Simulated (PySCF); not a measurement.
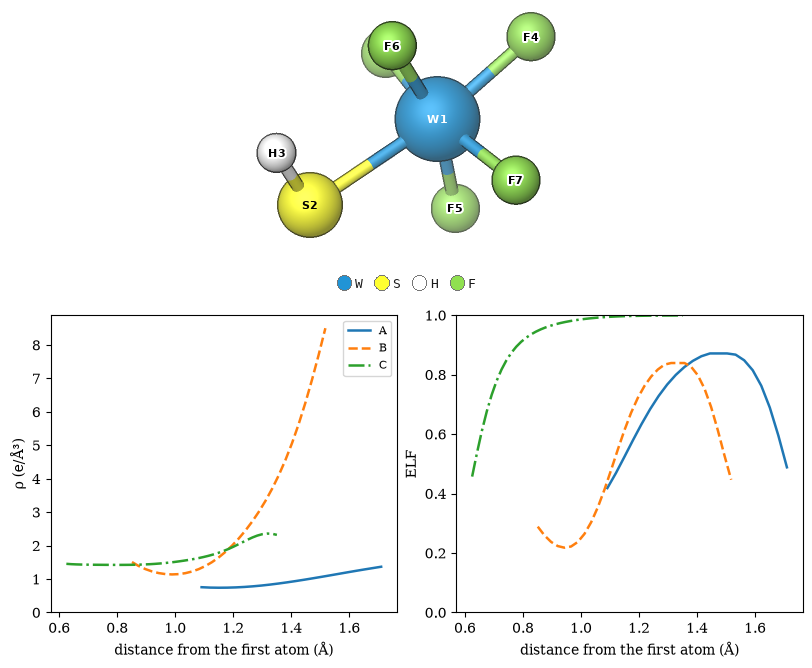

F5HSW (SMILES [F][W]([F])([F])([F])([F])[SH]). Total electron density and ELF along straight lines between neighbouring atoms. The curves leave out the atomic cores. The structure is drawn too.

Geometry: PBE0-D3(BJ)/def2-SVP.

The calculation used PBE0/pcJ-1 W:dyall-v2z S:us-pcJ-1, SCF density, gas phase, X2C (PySCF 2.14.0).

Input

```
{"job": {"kind": "hnmr", "xc": "PBE0", "basis": {"default": "pcJ-1", "W": "dyall-v2z", "S": "us-pcJ-1"}, "rel": "so"}, "charge": 0, "multiplicity": 1}
W      0.237307     0.004604    -0.386446
S      0.022166    -0.152345     1.956525
H     -1.323245    -0.085120     2.047582
F      0.034168     0.175963    -2.233092
F      2.031737    -0.134636    -0.007709
F     -1.610879     0.079976    -0.293260
F      0.480932     1.837759    -0.436075
F      0.266043    -1.811862    -0.731235
```

Command:

```sh
OMP_NUM_THREADS=1 python heavy_run.py task.json out
```

> Which curve belongs to which contact (S–H, W–F and W–S)? The first atom named is at distance zero.

Curve A: W–S (2.36 Å): ρ is about 0.74 e/Å³ halfway; the ELF peaks at about 0.85 in the valence shell of S, 0.9 Å from its nucleus, and is about 0.60 at the midpoint. Curve B: W–F (1.84 Å): ρ at the midpoint is about 1.2 e/Å³; the ELF peaks at about 0.85 in the valence shell of F, 0.5 Å from its nucleus, and drops to about 0.20 between the two atoms. Curve C: S–H (1.35 Å): ρ is about 1.4 e/Å³ halfway; the ELF climbs to about 1 towards the hydrogen, as it does in any bond to H.

The PySCF run behind this (8 atoms in its input) took 29 min of wall time on one thread of Arm Neoverse N1, with a peak memory of 2.4 GiB. The host was shared with other jobs, which can slow a run.
